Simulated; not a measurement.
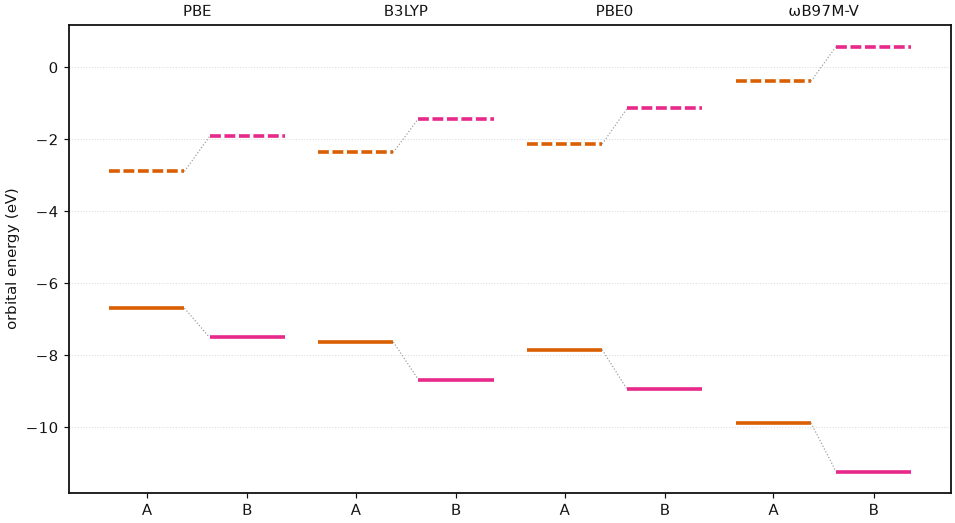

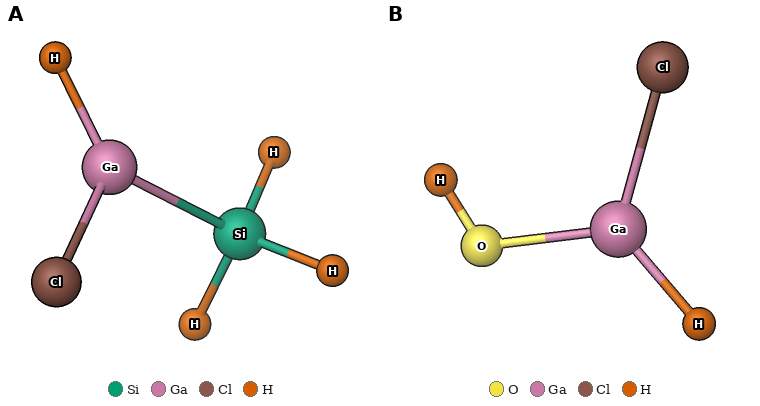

One change: A, GaSiH₄Cl (SMILES [SiH3][GaH][Cl]), becomes B, GaH₂OCl (SMILES [OH][GaH][Cl]). SiH₃ on Ga is replaced by OH. HOMO (solid) and LUMO (dashed) computed in def2-TZVPP at PBE0-D4/def2-TZVP geometries, both minima by their frequencies, gas phase. Empty levels above zero depend strongly on the basis.

> What does the change do to HOMO and LUMO?

PBE: the HOMO falls by 0.81 eV, the LUMO rises by 0.97 eV, and the separation goes from 3.80 to 5.58 eV. B3LYP: the HOMO falls by 1.04 eV, the LUMO rises by 0.94 eV, and the separation goes from 5.26 to 7.25 eV. PBE0: the HOMO falls by 1.11 eV, the LUMO rises by 0.99 eV, and the separation goes from 5.71 to 7.81 eV. ωB97M-V: the HOMO falls by 1.35 eV, the LUMO rises by 0.97 eV, and the separation goes from 9.49 to 11.81 eV.

> Do the functionals agree on the effect?

They agree on the direction for both levels; the HOMO shift lies between −1.35 and −0.81 eV and the LUMO shift between 0.94 and 0.99 eV, while the separations themselves differ by up to 6.2 eV between functionals.
